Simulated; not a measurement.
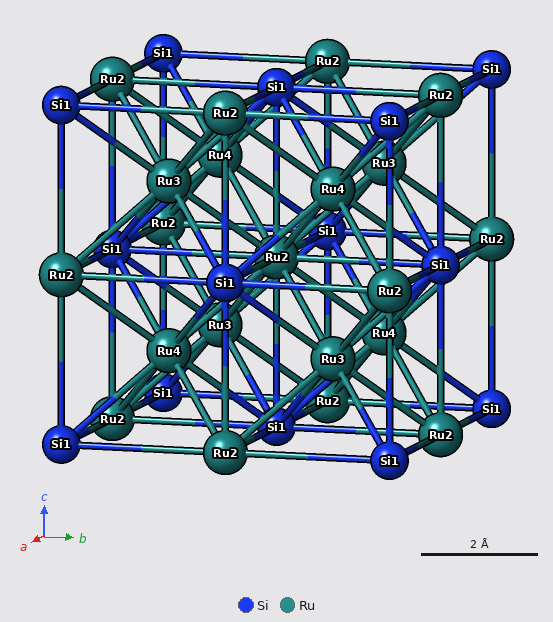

Fig. 1: The structure as given in the input (ball-and-stick view of the cell 4 times as large as that of the calculation, set on its symmetry axes, seen slightly off an axis; atoms are numbered from 1 in the order of the input). Near neighbours in the crystal (not all of them lie inside the picture): Si has 14 Ru at 2.59 to 2.99 Å; Ru has 8 Ru at 2.59 Å and 6 Si at 2.99 Å; Ru has 4 Ru at 2.59 Å and 4 Si at 2.59 Å.

Geometry relaxation of Ru$_{3}$Si (part 1 of 2)

System: Ru$_{3}$Si (Fm-3m, 4 atoms in the cell).
Method: DFT, r2SCAN, plane waves, PAW, Ueff = 6 eV on Ru d, no spin polarisation.

The structure was made by swapping elements on the sites of another compound; it need not be a known phase. Figures and captions count atoms from 1; the log counts them from 0 in places.

**The program's output**
```
Si: projections on atomic orbitals take those of the free atom [Ne] 3s2 3p2, of charge +0.00 (hamiltonian.pseudopotentials.projection_atoms); the dataset's partial waves leave at most 6.1e-8 of an orbital's norm unspanned inside its sphere
Ru: projections on atomic orbitals take those of the free atom [Ar 3d10] 4s2 4p6 4d7 5s1, of charge +0.00 (hamiltonian.pseudopotentials.projection_atoms); the dataset's partial waves leave at most 8.1e-6 of an orbital's norm unspanned inside its sphere
Engine: dft, x86_64-unknown-linux-gnu
Pseudopotentials: kind: paw
Pseudopotential: Si, paw, valence charge 4, recommended cutoff 500 eV (meta_gga), Si.paw
Pseudopotential: Ru, paw, valence charge 16, recommended cutoff 500 eV (meta_gga), Ru.paw
Functional definition: r2SCAN
  parameter k0 = 0.174
  parameter k1 = 0.065
  parameter a1 = 4.9479
  exchange = r2scan_x(k0 = k0, k1 = k1, a1 = a1)
  correlation = r2scan_c
Crystal: 4 atoms, lattice volume = 53.265 Å³
Basis set: ecut = 500 eV, 1363 PW (Γ), exchange–correlation on 128×128×128 points (64 copies of the dense FFT grid, shifted against one another)
Bands: 32, of which v1, the nominal top of the filled ones, is band 26 counted from 1 (25 counted from 0)
Symmetry: 48 space group operations
Space group: Fm-3m (ITA 225), of the structure as read, at distance tolerance 3.8e-5 Å
k-points: 104 of 2744
Non-local potential: Si, projectors of the file, l = 0: 2, l = 1: 2, l = 2: 2
Non-local potential: Ru, projectors of the file, l = 0: 3, l = 1: 2, l = 2: 2, l = 3: 1
PAW form: soft (Blöchl's): semilocal exchange-correlation on the pseudo side does not see the compensation charge
PAW frozen core: Si, regenerated for the run's functional (the file was generated under x = pbe(κ = 0.804, μ = 0.2195149727645171), c = pbe(β = 0.06672455060314922))
PAW frozen core: Ru, regenerated for the run's functional (the file was generated under x = pbe(κ = 0.804, μ = 0.2195149727645171), c = pbe(β = 0.06672455060314922))
PAW one-centre angular grid: Si, 302 points (default); XC on 160 Gauss nodes
PAW one-centre angular grid: Ru, 590 points (default); XC on 160 Gauss nodes
Initial density: superposition of atomic densities (chi_scale 0.1, normalization cell, long waves kept (reshape's long-wave potential 0.00 eV rms))
Initial wavefunctions: pseudopotential atomic-orbital guess
Functional: x = r2scan, c = r2scan; τ floored in thin density (d = 2e-4 eV/Å³)
SCF iter   1: F=-18307.902137 eV  HF=-18312.434605 eV  |F-HF|=4.53e0  |Δ(HF+E_count)|=         —  Δρ=1.14e-1  dr2=7.15e0  dr2_τ=3.00e-1  ethr=3.10e-3  ⟨swp⟩=5.2  Hψ=12930  notcnv=0
preconditioner: auto → Kerker (q_TF=auto, 2.717 Å⁻¹)  [metal: Δε(μ)=0.004 eV  Ē_g=6.382 eV  σ=0.100 eV  W_gap=0.02  n_scr=14 (ndim 8)  ℏωp=26.9 eV  f_vac=0.000  D(μ)=5.51/eV (n_scr^D=64)]
SCF iter   2: F=-18311.819019 eV  HF=-18311.549760 eV  |F-HF|=2.69e-1  |Δ(HF+E_count)|=   8.85e-1  Δρ=6.13e-2  dr2=1.13e0  dr2_τ=1.70e-1  ethr=3.10e-3  ⟨swp⟩=2.0  Hψ=7299  notcnv=0  defer=67
SCF iter   3: F=-18312.588426 eV  HF=-18312.371557 eV  |F-HF|=2.17e-1  |Δ(HF+E_count)|=   8.22e-1  Δρ=3.46e-2  dr2=1.95e-1  dr2_τ=3.38e-2  ethr=2.16e-3  ⟨swp⟩=2.2  Hψ=5742  notcnv=0  defer=61
SCF iter   4: F=-18312.479199 eV  HF=-18312.719330 eV  |F-HF|=2.40e-1  |Δ(HF+E_count)|=   3.48e-1  Δρ=1.83e-2  dr2=2.90e-1  dr2_τ=2.65e-2  ethr=3.75e-4  ⟨swp⟩=2.9  Hψ=7471  notcnv=0  defer=125
SCF iter   5: F=-18312.693937 eV  HF=-18312.686217 eV  |F-HF|=7.72e-3  |Δ(HF+E_count)|=   3.31e-2  Δρ=4.40e-3  dr2=3.75e-3  dr2_τ=5.12e-4  ethr=3.75e-4  ⟨swp⟩=2.2  Hψ=5188  notcnv=0  defer=125
SCF iter   6: F=-18312.692408 eV  HF=-18312.696225 eV  |F-HF|=3.82e-3  |Δ(HF+E_count)|=   1.00e-2  Δρ=2.89e-3  dr2=5.56e-3  dr2_τ=3.56e-4  ethr=7.22e-6  ⟨swp⟩=2.0  Hψ=6620  notcnv=0  defer=125
SCF iter   7: F=-18312.696882 eV  HF=-18312.696871 eV  |F-HF|=1.11e-5  |Δ(HF+E_count)|=   6.46e-4  Δρ=3.58e-4  dr2=3.20e-5  dr2_τ=5.34e-6  ethr=7.22e-6  ⟨swp⟩=1.6  Hψ=4679  notcnv=0  defer=124
SCF iter   8: F=-18312.696892 eV  HF=-18312.696893 eV  |F-HF|=1.30e-6  |Δ(HF+E_count)|=   2.18e-5  Δρ=9.53e-5  dr2=4.85e-6  dr2_τ=2.90e-7  ethr=6.16e-8  ⟨swp⟩=2.0  Hψ=5906  notcnv=0  defer=124
SCF iter   9: F=-18312.696894 eV  HF=-18312.696894 eV  |F-HF|=4.03e-9  |Δ(HF+E_count)|=   1.01e-6  Δρ=1.20e-5  dr2=5.68e-8  dr2_τ=9.92e-9  ethr=1.92e-10  ⟨swp⟩=8.9  Hψ=16241  notcnv=0
SCF 1 converged in 9 iterations: F = -18312.696894 eV  dr2 = 5.68e-8
  greatest PAW one-centre occupation: 0.997 electrons in one spin orbital (limit 2), on the Ru atom at site 1 (counted from 0), in its partial waves of l = 1
relax step   1: F+E_penalty+E_count = -18312.69689419 eV  Δ(F+E_penalty+E_count) = +0.000e0 eV  max|allowed force component| = 2.313e-18 eV/Å  Δτ_max = 0.0000 Å  P = +5.769 GPa  Ω = 53.265 Å³  (9 SCF iters, dr2 threshold 1.00e-7 eV, accepted)
Crystal: 4 atoms, lattice volume = 55.101 Å³
Basis set: ecut = 500 eV, 1411 PW (Γ), exchange–correlation on 128×128×128 points (64 copies of the dense FFT grid, shifted against one another)
Initial density: handed on by an earlier stage of this run
Initial wavefunctions: those handed on with the density
iter 1 solved again at ethr=2.83e-5 eV; its pass at ethr=3.10e-3 eV (dr2=1.47e-2 eV) is discarded
SCF iter   1: F=-18312.693559 eV  HF=-18312.605676 eV  |F-HF|=8.79e-2  |Δ(HF+E_count)|=         —  Δρ=4.85e-3  dr2=1.62e-2  dr2_τ=8.42e-2  ethr=2.83e-5  ⟨swp⟩=2.0  Hψ=15972  notcnv=0
preconditioner: auto → none  [insulator: Δε(μ)=0.967 eV  Ē_g=6.448 eV  σ=0.100 eV  W_gap=1.00  n_scr=14 (ndim 8)  ℏωp=26.5 eV  f_vac=0.000  D(μ)=0.00/eV (n_scr^D=0)  ε∞_Penn≈17.9]
SCF iter   2: F=-18312.663203 eV  HF=-18312.716095 eV  |F-HF|=5.29e-2  |Δ(HF+E_count)|=   1.10e-1  Δρ=8.47e-3  dr2=6.11e-2  dr2_τ=5.57e-3  ethr=2.83e-5  ⟨swp⟩=2.0  Hψ=6970  notcnv=0  recentre
SCF iter   3: F=-18312.707093 eV  HF=-18312.707655 eV  |F-HF|=5.62e-4  |Δ(HF+E_count)|=   8.44e-3  Δρ=2.03e-3  dr2=1.95e-3  dr2_τ=2.36e-4  ethr=2.83e-5  ⟨swp⟩=2.0  Hψ=5243  notcnv=0
SCF iter   4: F=-18312.708286 eV  HF=-18312.707895 eV  |F-HF|=3.91e-4  |Δ(HF+E_count)|=   2.40e-4  Δρ=1.05e-3  dr2=1.73e-4  dr2_τ=6.60e-5  ethr=3.76e-6  ⟨swp⟩=2.2  Hψ=4963  notcnv=0
SCF iter   5: F=-18312.708384 eV  HF=-18312.708382 eV  |F-HF|=1.70e-6  |Δ(HF+E_count)|=   4.88e-4  Δρ=3.72e-4  dr2=4.49e-5  dr2_τ=4.30e-6  ethr=3.32e-7  ⟨swp⟩=2.1  Hψ=5855  notcnv=0
SCF iter   6: F=-18312.708414 eV  HF=-18312.708418 eV  |F-HF|=4.49e-6  |Δ(HF+E_count)|=   3.58e-5  Δρ=2.29e-4  dr2=1.90e-5  dr2_τ=9.97e-7  ethr=8.63e-8  ⟨swp⟩=2.1  Hψ=4588  notcnv=0
SCF iter   7: F=-18312.708421 eV  HF=-18312.708423 eV  |F-HF|=2.31e-6  |Δ(HF+E_count)|=   5.07e-6  Δρ=7.24e-5  dr2=3.17e-6  dr2_τ=1.79e-7  ethr=3.65e-8  ⟨swp⟩=3.0  Hψ=6051  notcnv=0
SCF iter   8: F=-18312.708423 eV  HF=-18312.708423 eV  |F-HF|=8.70e-8  |Δ(HF+E_count)|=   5.57e-7  Δρ=1.80e-5  dr2=1.75e-7  dr2_τ=7.72e-9  ethr=7.69e-10  ⟨swp⟩=3.6  Hψ=13893  notcnv=0
SCF 2 converged in 8 iterations: F = -18312.708423 eV  dr2 = 1.75e-7
relax step   2: F+E_penalty+E_count = -18312.70842271 eV  Δ(F+E_penalty+E_count) = -1.153e-2 eV  max|allowed force component| = 1.417e-17 eV/Å  Δτ_max = 0.0000 Å  P = -3.289 GPa  Ω = 55.101 Å³  energy of the carried Pulay correction = -9.682e-4 eV  (8 SCF iters, dr2 threshold 4.00e-7 eV, accepted)
Crystal: 4 atoms, lattice volume = 54.420 Å³
iter 1 solved again at ethr=3.85e-6 eV; its pass at ethr=3.10e-3 eV (dr2=2.00e-3 eV) is discarded
SCF iter   1: F=-18312.714429 eV  HF=-18312.703089 eV  |F-HF|=1.13e-2  |Δ(HF+E_count)|=         —  Δρ=1.68e-3  dr2=1.91e-3  dr2_τ=1.11e-2  ethr=3.85e-6  ⟨swp⟩=2.0  Hψ=15934  notcnv=0
preconditioner: auto → none  [insulator: Δε(μ)=0.931 eV  Ē_g=6.583 eV  σ=0.100 eV  W_gap=1.00  n_scr=14 (ndim 8)  ℏωp=26.6 eV  f_vac=0.000  D(μ)=0.00/eV (n_scr^D=0)  ε∞_Penn≈17.4]
SCF iter   2: F=-18312.710969 eV  HF=-18312.716999 eV  |F-HF|=6.03e-3  |Δ(HF+E_count)|=   1.39e-2  Δρ=2.88e-3  dr2=6.98e-3  dr2_τ=6.41e-4  ethr=3.68e-6  ⟨swp⟩=2.0  Hψ=6410  notcnv=0  recentre
SCF iter   3: F=-18312.715968 eV  HF=-18312.716033 eV  |F-HF|=6.46e-5  |Δ(HF+E_count)|=   9.65e-4  Δρ=7.28e-4  dr2=2.49e-4  dr2_τ=2.69e-5  ethr=3.68e-6  ⟨swp⟩=2.0  Hψ=5120  notcnv=0
SCF iter   4: F=-18312.716127 eV  HF=-18312.716079 eV  |F-HF|=4.73e-5  |Δ(HF+E_count)|=   4.63e-5  Δρ=3.43e-4  dr2=1.59e-5  dr2_τ=7.46e-6  ethr=4.79e-7  ⟨swp⟩=2.3  Hψ=4693  notcnv=0
SCF iter   5: F=-18312.716137 eV  HF=-18312.716136 eV  |F-HF|=9.07e-7  |Δ(HF+E_count)|=   5.69e-5  Δρ=1.24e-4  dr2=4.92e-6  dr2_τ=5.03e-7  ethr=3.07e-8  ⟨swp⟩=2.0  Hψ=5803  notcnv=0
SCF iter   6: F=-18312.716141 eV  HF=-18312.716141 eV  |F-HF|=1.78e-7  |Δ(HF+E_count)|=   4.75e-6  Δρ=8.24e-5  dr2=2.11e-6  dr2_τ=1.22e-7  ethr=9.47e-9  ⟨swp⟩=2.0  Hψ=4529  notcnv=0
SCF iter   7: F=-18312.716142 eV  HF=-18312.716142 eV  |F-HF|=3.89e-7  |Δ(HF+E_count)|=   1.16e-6  Δρ=2.72e-5  dr2=5.43e-7  dr2_τ=2.09e-8  ethr=4.06e-9  ⟨swp⟩=3.0  Hψ=6126  notcnv=0
SCF iter   8: F=-18312.716142 eV  HF=-18312.716142 eV  |F-HF|=5.28e-8  |Δ(HF+E_count)|=   1.02e-7  Δρ=1.07e-5  dr2=8.37e-8  dr2_τ=1.89e-9  ethr=7.69e-10  ⟨swp⟩=4.0  Hψ=10207  notcnv=0
SCF 3 converged in 8 iterations: F = -18312.716142 eV  dr2 = 8.37e-8
relax step   3: F+E_penalty+E_count = -18312.71614200 eV  Δ(F+E_penalty+E_count) = -7.719e-3 eV  max|allowed force component| = 1.315e-17 eV/Å  Δτ_max = 0.0000 Å  P = -0.137 GPa  Ω = 54.420 Å³  energy of the carried Pulay correction = -6.129e-4 eV  (8 SCF iters, dr2 threshold 4.00e-7 eV, accepted)
Crystal: 4 atoms, lattice volume = 54.392 Å³
iter 1 solved again at ethr=6.42e-9 eV; its pass at ethr=3.10e-3 eV (dr2=3.34e-6 eV) is discarded
SCF iter   1: F=-18312.716166 eV  HF=-18312.716145 eV  |F-HF|=2.13e-5  |Δ(HF+E_count)|=         —  Δρ=6.48e-5  dr2=2.89e-6  dr2_τ=1.99e-5  ethr=6.42e-9  ⟨swp⟩=2.0  Hψ=14943  notcnv=0
preconditioner: auto → none  [insulator: Δε(μ)=0.938 eV  Ē_g=6.574 eV  σ=0.100 eV  W_gap=1.00  n_scr=14 (ndim 8)  ℏωp=26.6 eV  f_vac=0.000  D(μ)=0.00/eV (n_scr^D=0)  ε∞_Penn≈17.4]
SCF iter   2: F=-18312.716162 eV  HF=-18312.716170 eV  |F-HF|=8.38e-6  |Δ(HF+E_count)|=   2.52e-5  Δρ=1.09e-4  dr2=9.80e-6  dr2_τ=9.02e-7  ethr=5.55e-9  ⟨swp⟩=2.0  Hψ=5973  notcnv=0  recentre
SCF iter   3: F=-18312.716169 eV  HF=-18312.716169 eV  |F-HF|=1.02e-7  |Δ(HF+E_count)|=   1.32e-6  Δρ=2.92e-5  dr2=3.46e-7  dr2_τ=6.73e-8  ethr=5.55e-9  ⟨swp⟩=2.0  Hψ=4673  notcnv=0
SCF iter   4: F=-18312.716169 eV  HF=-18312.716169 eV  |F-HF|=4.60e-8  |Δ(HF+E_count)|=   3.08e-8  Δρ=1.55e-5  dr2=6.13e-8  dr2_τ=1.43e-8  ethr=6.66e-10  ⟨swp⟩=2.2  Hψ=4699  notcnv=0
SCF iter   5: F=-18312.716169 eV  HF=-18312.716169 eV  |F-HF|=2.91e-9  |Δ(HF+E_count)|=   7.68e-8  Δρ=5.00e-6  dr2=7.93e-9  dr2_τ=6.15e-10  ethr=8.98e-11  ⟨swp⟩=4.0  Hψ=11773  notcnv=0
SCF 4 converged in 5 iterations: F = -18312.716169 eV  dr2 = 7.93e-9
relax step   4: F+E_penalty+E_count = -18312.71616901 eV  Δ(F+E_penalty+E_count) = -2.701e-5 eV  max|allowed force component| = 1.532e-17 eV/Å  Δτ_max = 0.0000 Å  P = +0.001 GPa  Ω = 54.392 Å³  energy of the carried Pulay correction = -5.980e-4 eV  (5 SCF iters, dr2 threshold 4.67e-8 eV, accepted)
Initial wavefunctions: pseudopotential atomic-orbital guess (no wavefunctions were taken with the density)
iter 1 solved again at ethr=1.04e-7 eV; its pass at ethr=3.10e-3 eV (dr2=5.40e-5 eV) is discarded
SCF iter   1: F=-18312.716800 eV  HF=-18312.716625 eV  |F-HF|=1.76e-4  |Δ(HF+E_count)|=         —  Δρ=3.17e-4  dr2=1.30e-6  dr2_τ=3.36e-6  ethr=1.04e-7  ⟨swp⟩=3.0  Hψ=22522  notcnv=0
SCF iter   2: F=-18312.716801 eV  HF=-18312.716755 eV  |F-HF|=4.66e-5  |Δ(HF+E_count)|=   1.30e-4  Δρ=1.59e-4  dr2=3.94e-7  dr2_τ=3.67e-6  ethr=2.49e-9  ⟨swp⟩=2.0  Hψ=4784  notcnv=0
SCF iter   3: F=-18312.716801 eV  HF=-18312.716800 eV  |F-HF|=1.14e-6  |Δ(HF+E_count)|=   4.48e-5  Δρ=4.88e-5  dr2=1.09e-6  dr2_τ=2.45e-7  ethr=7.58e-10  ⟨swp⟩=2.1  Hψ=5437  notcnv=0  recentre
SCF iter   4: F=-18312.716801 eV  HF=-18312.716801 eV  |F-HF|=9.69e-8  |Δ(HF+E_count)|=   1.81e-6  Δρ=1.92e-5  dr2=2.80e-7  dr2_τ=3.54e-8  ethr=7.58e-10  ⟨swp⟩=2.1  Hψ=4934  notcnv=0
SCF iter   5: F=-18312.716802 eV  HF=-18312.716802 eV  |F-HF|=1.26e-8  |Δ(HF+E_count)|=   9.87e-8  Δρ=3.62e-6  dr2=1.46e-9  dr2_τ=8.93e-10  ethr=5.38e-10  ⟨swp⟩=2.0  Hψ=3776  notcnv=0
SCF iter   6: F=-18312.716802 eV  HF=-18312.716802 eV  |F-HF|=1.78e-10  |Δ(HF+E_count)|=   1.31e-8  Δρ=9.85e-7  dr2=2.66e-10  dr2_τ=8.54e-11  ethr=2.81e-12  ⟨swp⟩=2.0  Hψ=6018  notcnv=0
SCF iter   7: F=-18312.716802 eV  HF=-18312.716802 eV  |F-HF|=3.64e-11  |Δ(HF+E_count)|=  2.91e-10  Δρ=2.51e-7  dr2=1.52e-11  dr2_τ=2.95e-12  ethr=1.00e-12  ⟨swp⟩=3.0  Hψ=13774  notcnv=0
SCF 5 converged in 7 iterations: F = -18312.716802 eV  dr2 = 1.52e-11
relax step   5: F+E_penalty+E_count = -18312.71680160 eV  Δ(F+E_penalty+E_count) = -6.326e-4 eV  max|allowed force component| = 1.648e-17 eV/Å  Δτ_max = 0.0000 Å  P = +0.009 GPa  Ω = 54.392 Å³  stress off target by 8.68e-3 GPa  SCF on the basis re-selected at this cell (its energy is not comparable with the rows above)  (7 SCF iters)
```

The run behind this (4 atoms in its input) took 3.5 min of wall time on one thread of Intel Xeon Platinum 8259CL (Skylake/Cascade Lake), with a peak memory of 0.82 GiB. Command: `dft run input.yaml --threads 1 --pin off --max-ram 2560MiB --backend cpu --events-out ev --progress --plain --runs-dir out`. The host was shared, so the time is rough. The program was a development build.
